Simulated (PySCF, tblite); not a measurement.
# C6H14P2: infrared bands, NMR shifts, electronic excitations and core binding energies in gas and solvents

Aim: compute the infrared bands, NMR shifts, electronic excitations and core binding energies of C6H14P2 (`CP/C=C\PC(C)C`), and see what a dielectric continuum does where one was used.

Programs: tblite 0.8.0 and PySCF 2.14.0, with density-fitted response routines of our own. Each step states its level of theory. These are calculated values for one molecule, in the gas phase or a continuum, unless marked as measured. Atoms count from 0, in the outputs and in this text.

### 1 The molecule as given

22 atoms, charge 0, multiplicity 1; geometry from: force field or distance geometry start.

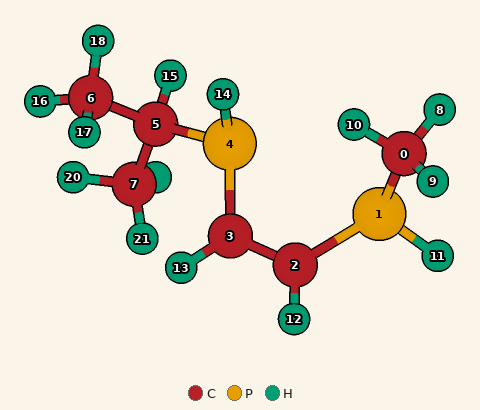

The starting geometry (carbon red, phosphorus amber, hydrogen teal), atoms numbered.

### 2 Geometry optimisation with GFN2-xTB

Job settings and geometry (Å):

```
{"job": {"kind": "relax", "xc": "GFN2-xTB", "basis": "xTB"}, "charge": 0, "multiplicity": 1}
C      3.748900     0.527300     0.464000
P      2.728700     0.308900    -1.065800
C      1.699800    -1.202700    -1.039700
C      0.461300    -1.172000    -0.503500
P     -0.115300     0.400600     0.237600
C     -1.917400     0.673500     0.189800
C     -2.531100     0.044700     1.425800
C     -2.624600     0.218200    -1.044300
H      3.986100     1.609900     0.562300
H      4.682100    -0.035900     0.449000
H      3.129900     0.283100     1.377700
H      3.415700     0.537600    -2.288800
H      2.017400    -2.141600    -1.460400
H     -0.129900    -2.087600    -0.504500
H      0.291500     0.371700     1.630400
H     -2.138700     1.776500     0.311100
H     -3.627400    -0.082600     1.280300
H     -2.052800    -0.960100     1.607700
H     -2.346300     0.657300     2.325900
H     -2.874100     1.053300    -1.747100
H     -3.653200    -0.113100    -0.686500
H     -2.161000    -0.647400    -1.521800
```

Command:

```console
> OMP_NUM_THREADS=1 python probes_run.py task.json out
```

The driver reads the jobs from task.json and runs them one after another.

The program printed:

```text
step      E/eV     max force
  0    -677.34940    3.473
  1    -677.88433    2.793
  2    -678.44112    1.636
  3    -678.62459    1.301
  4    -678.81914    1.054
  5    -678.93358    0.814
  6    -679.04477    0.823
  7    -679.12660    0.909
  8    -679.19879    0.720
  9    -679.23568    0.536
 10    -679.27091    0.452
 11    -679.29877    0.499
 12    -679.31781    0.302
 13    -679.33190    0.218
 14    -679.34529    0.340
 15    -679.35818    0.392
 16    -679.36897    0.265
 17    -679.37856    0.301
 18    -679.38963    0.292
 19    -679.40326    0.371
 20    -679.41731    0.372
 21    -679.43053    0.223
 22    -679.44382    0.245
 23    -679.45669    0.250
 24    -679.46931    0.235
 25    -679.48199    0.213
 26    -679.49434    0.254
 27    -679.50627    0.270
 28    -679.51746    0.252
 29    -679.52650    0.194
 30    -679.53309    0.210
 31    -679.53872    0.242
 32    -679.54479    0.217
 33    -679.55206    0.217
 34    -679.56021    0.204
 35    -679.56797    0.243
 36    -679.57439    0.258
 37    -679.57900    0.166
 38    -679.58151    0.115
 39    -679.58350    0.093
 40    -679.58519    0.104
 41    -679.58742    0.111
 42    -679.58857    0.089
 43    -679.59012    0.067
 44    -679.59118    0.097
 45    -679.59236    0.116
 46    -679.59356    0.109
 47    -679.59512    0.096
 48    -679.59704    0.103
 49    -679.59943    0.130
 50    -679.60220    0.150
 51    -679.60524    0.142
 52    -679.60809    0.130
 53    -679.61028    0.095
 54    -679.61171    0.096
 55    -679.61274    0.090
 56    -679.61367    0.085
 57    -679.61480    0.095
 58    -679.61610    0.082
 59    -679.61693    0.064
 60    -679.61757    0.065
 61    -679.61846    0.083
 62    -679.61931    0.081
 63    -679.61999    0.052
 64    -679.62047    0.055
 65    -679.62102    0.057
 66    -679.62183    0.075
 67    -679.62280    0.079
 68    -679.62359    0.052
 69    -679.62412    0.047
 70    -679.62461    0.053
 71    -679.62518    0.067
 72    -679.62572    0.061
 73    -679.62624    0.046
 74    -679.62658    0.039
 75    -679.62681    0.034
 76    -679.62713    0.041
 77    -679.62749    0.044
 78    -679.62775    0.036
 79    -679.62791    0.024
 80    -679.62804    0.026
 81    -679.62818    0.029
 82    -679.62832    0.031
 83    -679.62847    0.026
 84    -679.62863    0.027
 85    -679.62882    0.032
 86    -679.62904    0.030
 87    -679.62920    0.026
 88    -679.62930    0.020
 89    -679.62938    0.023
 90    -679.62946    0.024
 91    -679.62957    0.022
 92    -679.62970    0.024
 93    -679.62982    0.030
 94    -679.62994    0.037
 95    -679.63009    0.037
 96    -679.63029    0.031
 97    -679.63052    0.034
 98    -679.63075    0.032
 99    -679.63099    0.037
100    -679.63129    0.036
101    -679.63170    0.053
102    -679.63213    0.053
103    -679.63245    0.030
104    -679.63262    0.029
105    -679.63274    0.028
106    -679.63290    0.036
107    -679.63312    0.032
108    -679.63336    0.032
109    -679.63346    0.028
110    -679.63357    0.023
111    -679.63366    0.018
112    -679.63374    0.017
113    -679.63379    0.014
114    -679.63383    0.013
115    -679.63387    0.014
116    -679.63394    0.017
117    -679.63403    0.019
118    -679.63412    0.024
119    -679.63421    0.022
120    -679.63431    0.026
121    -679.63446    0.032
122    -679.63467    0.037
123    -679.63488    0.031
124    -679.63504    0.030
125    -679.63517    0.025
126    -679.63529    0.021
127    -679.63542    0.020
128    -679.63551    0.021
129    -679.63558    0.022
130    -679.63567    0.023
131    -679.63583    0.029
132    -679.63608    0.037
133    -679.63644    0.047
134    -679.63680    0.045
135    -679.63705    0.038
136    -679.63721    0.036
137    -679.63742    0.037
138    -679.63770    0.032
139    -679.63799    0.038
140    -679.63825    0.040
141    -679.63859    0.039
142    -679.63904    0.041
143    -679.63941    0.049
144    -679.63969    0.051
145    -679.64000    0.033
146    -679.64039    0.028
147    -679.64063    0.031
148    -679.64085    0.033
149    -679.64103    0.034
150    -679.64124    0.026
151    -679.64141    0.025
152    -679.64156    0.020
153    -679.64165    0.024
154    -679.64175    0.027
155    -679.64192    0.030
156    -679.64220    0.047
157    -679.64259    0.060
158    -679.64308    0.056
159    -679.64346    0.065
160    -679.64393    0.071
161    -679.64445    0.065
162    -679.64533    0.047
163    -679.64598    0.049
164    -679.64688    0.063
165    -679.64797    0.091
166    -679.64883    0.083
167    -679.65018    0.089
168    -679.65142    0.073
169    -679.65330    0.108
170    -679.65442    0.106
171    -679.65620    0.102
172    -679.65831    0.110
173    -679.66040    0.096
174    -679.66301    0.152
175    -679.65834    0.364
176    -679.66649    0.147
177    -679.66825    0.089
178    -679.67035    0.095
179    -679.67256    0.233
180    -679.67609    0.127
181    -679.67902    0.135
182    -679.68558    0.183
183    -679.68749    0.197
184    -679.68936    0.115
185    -679.69187    0.118
186    -679.69379    0.095
187    -679.69640    0.121
188    -679.69837    0.146
189    -679.70049    0.103
190    -679.70204    0.071
191    -679.70341    0.074
192    -679.70482    0.111
193    -679.70637    0.098
194    -679.70808    0.109
195    -679.70982    0.136
196    -679.71090    0.164
197    -679.71288    0.106
198    -679.71437    0.144
199    -679.71567    0.096
200    -679.71767    0.114
201    -679.71941    0.114
202    -679.72067    0.079
203    -679.72158    0.067
204    -679.72243    0.057
205    -679.72306    0.064
206    -679.72366    0.059
207    -679.72437    0.060
208    -679.72526    0.071
209    -679.72597    0.058
210    -679.72659    0.065
211    -679.72711    0.056
212    -679.72757    0.049
213    -679.72801    0.051
214    -679.72839    0.059
215    -679.72870    0.040
216    -679.72893    0.043
217    -679.72917    0.043
218    -679.72943    0.051
219    -679.72968    0.042
220    -679.72984    0.023
221    -679.72993    0.016
222    -679.72999    0.017
223    -679.73006    0.022
224    -679.73012    0.021
225    -679.73018    0.016
226    -679.73022    0.013
227    -679.73025    0.011
228    -679.73027    0.010
229    -679.73029    0.009
```

Step by step: (not every step is listed)

| step | energy from step 0 (eV) | largest force (eV/Å) |
| --- | --- | --- |
| 0 | 0.0000 | 3.4729 |
| 1 | -0.5349 | 2.7927 |
| 2 | -1.0917 | 1.6361 |
| 3 | -1.2752 | 1.3006 |
| 4 | -1.4697 | 1.0544 |
| 5 | -1.5842 | 0.8142 |
| 6 | -1.6954 | 0.8231 |
| 7 | -1.7772 | 0.9092 |
| 8 | -1.8494 | 0.7198 |
| 29 | -2.1771 | 0.1938 |
| 50 | -2.2528 | 0.1503 |
| 71 | -2.2758 | 0.0669 |
| 92 | -2.2803 | 0.0241 |
| 113 | -2.2844 | 0.0145 |
| 134 | -2.2874 | 0.0447 |
| 155 | -2.2925 | 0.0301 |
| 176 | -2.3171 | 0.1475 |
| 197 | -2.3635 | 0.1063 |
| 218 | -2.3800 | 0.0506 |
| 224 | -2.3807 | 0.0211 |
| 225 | -2.3808 | 0.0157 |
| 226 | -2.3808 | 0.0129 |
| 227 | -2.3809 | 0.0108 |
| 228 | -2.3809 | 0.0105 |
| 229 | -2.3809 | 0.0087 |

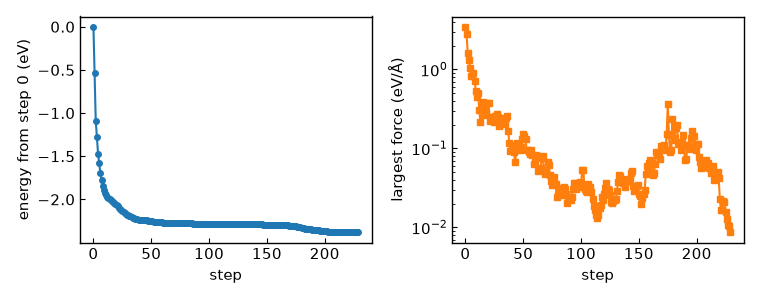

Energy and largest force along the relaxation.

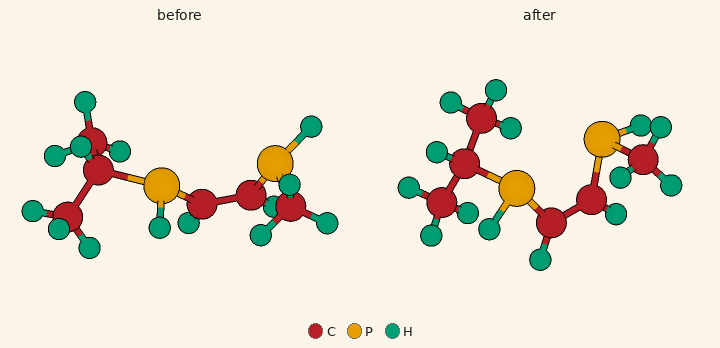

The geometry before (left) and after (right).

Distances of close pairs at the start and the end, largest changes first:

| bond | before (Å) | after (Å) | change (Å) |
| --- | --- | --- | --- |
| P4–C5 | 1.823 | 1.873 | +0.050 |
| C7–H20 | 1.138 | 1.089 | -0.049 |
| P4–H14 | 1.451 | 1.409 | -0.043 |
| C0–H10 | 1.130 | 1.090 | -0.041 |
| C6–H17 | 1.128 | 1.088 | -0.039 |
| C5–H15 | 1.132 | 1.099 | -0.032 |
| C7–H19 | 1.120 | 1.088 | -0.032 |
| C5–C7 | 1.493 | 1.523 | +0.029 |

The end geometry stands in the next job.

### 3 Vibrational analysis with GFN2-xTB

Job settings and geometry (Å):

```
{"job": {"kind": "ir", "xc": "GFN2-xTB", "basis": "xTB"}, "charge": 0, "multiplicity": 1}
C      3.250085     0.784952    -0.356767
P      1.669928     0.337249    -1.200456
C      1.329806    -1.204203    -0.289292
C      0.557168    -1.045325     0.779955
P      0.025503     0.670135     1.066337
C     -1.729838     0.606760     0.416180
C     -2.500943    -0.618288     0.894897
C     -1.728929     0.708790    -1.103188
H      3.742214     1.567150    -0.932183
H      3.906900    -0.078503    -0.266324
H      3.008166     1.169455     0.633682
H      2.288834    -0.287019    -2.299510
H      1.720603    -2.156049    -0.626483
H      0.293385    -1.840359     1.466146
H     -0.365572     0.472031     2.404981
H     -2.197855     1.510583     0.831269
H     -3.546146    -0.538118     0.597906
H     -2.091822    -1.525025     0.453403
H     -2.460908    -0.710104     1.979374
H     -1.216892     1.613213    -1.425160
H     -2.749193     0.729161    -1.484554
H     -1.214905    -0.147101    -1.541062
```

The program printed:

```text
mode    cm-1     km/mol
  1      53.0      0.86
  2      75.5      3.10
  3      85.9      1.11
  4     113.2      0.78
  5     163.3      0.23
  6     190.8      0.15
  7     218.4      0.37
  8     243.3      0.10
  9     257.3      0.06
 10     282.3      0.62
 11     317.5      0.31
 12     375.1      0.88
 13     448.4      1.42
 14     456.5      0.69
 15     634.5      5.49
 16     705.7      5.07
 17     719.6     15.72
 18     731.2     20.35
 19     742.6     26.33
 20     758.9     15.00
 21     833.2     39.66
 22     853.4      5.96
 23     872.8      8.59
 24     886.6     29.85
 25     901.2      7.25
 26     928.9      3.79
 27     938.6      3.88
 28     979.6     45.97
 29     982.8      1.13
 30    1045.1      4.48
 31    1074.1     14.09
 32    1140.5      2.54
 33    1168.3      4.29
 34    1222.8      7.55
 35    1242.2     24.73
 36    1292.2      1.00
 37    1303.5      0.36
 38    1403.3      4.50
 39    1415.0      2.08
 40    1434.6      1.73
 41    1440.4      3.70
 42    1483.4      1.52
 43    1491.2      1.73
 44    1496.9      5.41
 45    1502.2      3.01
 46    1609.7      0.22
 47    2189.7    343.03
 48    2207.8    284.82
 49    2877.2     30.51
 50    2993.5      2.68
 51    2997.9     14.03
 52    3000.0     35.32
 53    3005.5     19.02
 54    3007.8     10.21
 55    3010.7     70.49
 56    3014.9      0.52
 57    3015.9     50.94
 58    3027.6      6.30
 59    3029.2     21.43
 60    3031.7     54.01
```

The strongest bands and the atoms that carry them (share of the mass-weighted mode):

| cm⁻¹ | km/mol | atoms |
| --- | --- | --- |
| 833 | 39.7 | H14 79 % |
| 980 | 46.0 | H11 38 %, H10 19 %, C0 13 %, H9 11 % |
| 2190 | 343.0 | H14 97 % |
| 2208 | 284.8 | H11 97 % |
| 3000 | 35.3 | H21 78 %, H20 12 % |
| 3011 | 70.5 | H20 63 %, H16 18 % |
| 3016 | 50.9 | H18 61 %, H13 12 % |
| 3032 | 54.0 | H19 58 %, H12 12 %, H13 12 % |

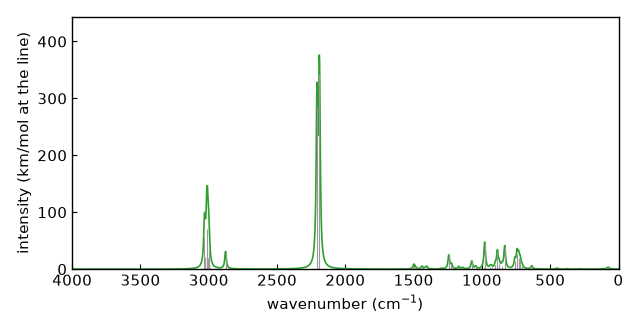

The infrared spectrum from these modes, unscaled. Lines are broadened to a width of 14 cm⁻¹ (Lorentzian).

### 4 Relaxing the molecule at PBE0-D3(BJ)/def2-SVP

Job settings and geometry (Å):

```
{"job": {"xc": "PBE0", "basis": "def2-SVP", "d3": "d3bj", "grid": 1, "shake": 0.01, "kind": "geom"}, "charge": 0, "multiplicity": 1}
C      3.270490     0.759400    -0.352590
P      1.664250     0.332720    -1.202610
C      1.309610    -1.206520    -0.297940
C      0.590400    -1.043070     0.776430
P      0.022690     0.663450     1.055790
C     -1.733750     0.611580     0.413790
C     -2.491370    -0.620290     0.895140
C     -1.713470     0.714240    -1.108240
H      3.740390     1.572560    -0.912830
H      3.904200    -0.080940    -0.256300
H      2.999300     1.166540     0.642510
H      2.294640    -0.286100    -2.292810
H      1.692320    -2.145840    -0.636080
H      0.276700    -1.837590     1.473150
H     -0.370020     0.461270     2.405240
H     -2.198380     1.524640     0.838740
H     -3.544210    -0.527000     0.595850
H     -2.101080    -1.519180     0.459230
H     -2.463060    -0.717930     1.981670
H     -1.241830     1.620110    -1.420250
H     -2.765580     0.729770    -1.494190
H     -1.207330    -0.167440    -1.550210
```

The program printed:

```text
step   0  E = -918.80914789  max force = 0.038279
step   1  E = -918.81900564  max force = 0.023802
step   2  E = -918.82424931  max force = 0.016978
step   3  E = -918.82660584  max force = 0.006098
step   4  E = -918.82704067  max force = 0.001475
step   5  E = -918.82714613  max force = 0.001635
step   6  E = -918.82724557  max force = 0.001128
step   7  E = -918.82711910  max force = 0.003008
step   8  E = -918.82738540  max force = 0.001189
step   9  E = -918.82740053  max force = 0.000772
step  10  E = -918.82739877  max force = 0.000552
step  11  E = -918.82740198  max force = 0.000281
optimisation converged
```

Wall time 7.2 min (1 thread of Arm Neoverse N1, shared host); peak memory 0.88 GiB.

Relaxation path: (the energy doesn't fall at every step)

| step | energy from step 0 (eV) | largest force component (eV/Å) |
| --- | --- | --- |
| 0 | 0.0000 | 1.9684 |
| 1 | -0.2682 | 1.2239 |
| 2 | -0.4109 | 0.8730 |
| 3 | -0.4751 | 0.3136 |
| 4 | -0.4869 | 0.0758 |
| 5 | -0.4898 | 0.0841 |
| 6 | -0.4925 | 0.0580 |
| 7 | -0.4890 | 0.1547 |
| 8 | -0.4963 | 0.0611 |
| 9 | -0.4967 | 0.0397 |
| 10 | -0.4966 | 0.0284 |
| 11 | -0.4967 | 0.0144 |

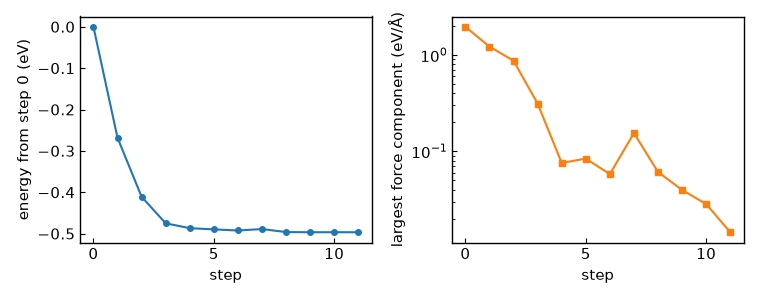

Energy and force, step by step.

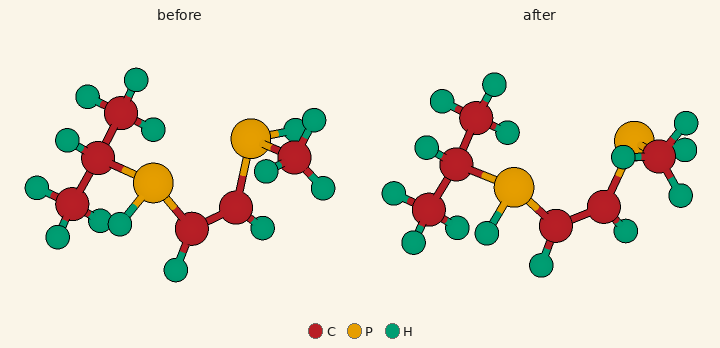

Before and after, at one scale.

Close pairs (by a distance rule), those that changed most:

| bond | before (Å) | after (Å) | change (Å) |
| --- | --- | --- | --- |
| C0–H9 | 1.057 | 1.099 | +0.042 |
| C2–C3 | 1.303 | 1.343 | +0.040 |
| C7–H19 | 1.068 | 1.100 | +0.032 |
| C6–H17 | 1.073 | 1.101 | +0.029 |
| C2–H12 | 1.069 | 1.098 | +0.029 |
| P1–H11 | 1.403 | 1.428 | +0.025 |
| C7–H20 | 1.121 | 1.102 | -0.019 |
| P1–C2 | 1.820 | 1.838 | +0.018 |

The end geometry stands in the next job.

| at the end point | value |
| --- | --- |
| point group (found at 0.08 Å tolerance) | C1 |
| rotational constants (GHz, main isotopes) | 2.466, 0.752, 0.722 |
| dipole moment (D) | 1.25 |

[end of part 1 of 4]
